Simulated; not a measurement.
# BrFH5O4Ta: the cost of one run

Program: an electronic-structure code. Level of theory: RKS PBE/def2-SVP. These are calculated values, not measurements.

### 1 Starting point

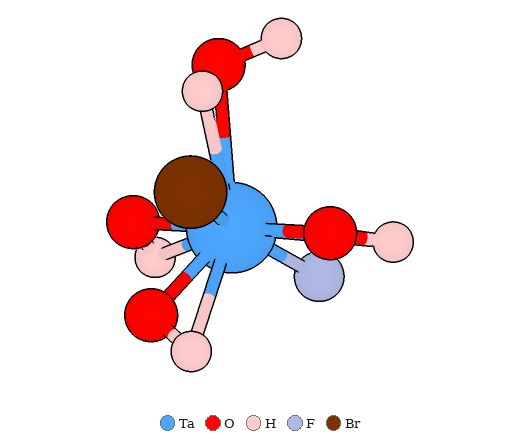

Start, viewed from a free direction; tantalum blue, oxygen red, hydrogen pink, fluorine light blue, bromine brown.

As a file:

```xyz
12

Ta    0.0000    0.0000    0.0000
O     2.3700    0.0000    0.0000
H     2.7071   -0.5308    0.7903
O     0.0000    0.0000    2.0200
H    -0.2547   -0.9174    2.3571
O     0.0000    0.0000   -2.0200
H    -0.6343   -0.7100   -2.3571
O    -1.0100    1.7493    0.0000
H    -1.4859    1.8638    0.8834
F    -0.9650   -1.6714    0.0000
Br    0.9302    2.3057    1.5878
H     2.1856    1.1033    0.7598
```

### 2 Pulling towards end A

Springs on the bonds that form and break draw the guess towards this end; the thresholds are loose.

input.yaml reads:

```yaml
crystal:
  periodic: [false, false, false]
  atoms:
    - { symbol: Ta, position_ang: [0.0, 0.0, 0.0] }
    - { symbol: O, position_ang: [2.37, 0.0, 0.0] }
    - { symbol: H, position_ang: [2.7071, -0.5308, 0.7903] }
    - { symbol: O, position_ang: [0.0, 0.0, 2.02] }
    - { symbol: H, position_ang: [-0.2547, -0.9174, 2.3571] }
    - { symbol: O, position_ang: [0.0, 0.0, -2.02] }
    - { symbol: H, position_ang: [-0.6343, -0.71, -2.3571] }
    - { symbol: O, position_ang: [-1.01, 1.7493, 0.0] }
    - { symbol: H, position_ang: [-1.4859, 1.8638, 0.8834] }
    - { symbol: F, position_ang: [-0.965, -1.6714, 0.0] }
    - { symbol: Br, position_ang: [0.9302, 2.3057, 1.5878] }
    - { symbol: H, position_ang: [2.1856, 1.1033, 0.7598] }
basis:
  gaussian: { orbitals: def2-SVP }
hamiltonian:
  xc: pbe
relax:
  f_tol: 0.15
  max_steps: 25
  restrain:
    - { distance: [0, 10], at: 3.85, k: 30.0 }
    - { distance: [11, 1], at: 2.21, k: 30.0 }
    - { distance: [0, 1], at: 2.02, k: 30.0 }
    - { distance: [11, 10], at: 1.55, k: 30.0 }
```

Started as:

```
$ dft run input.yaml --threads 4 --pin off --max-ram 5120MiB --backend cpu --events-out ev --progress --plain --runs-dir out
```

What time and memory should one allow on 4 threads of Arm Neoverse V1, shared host?

About 41 s, with a peak of 0.25 GiB.
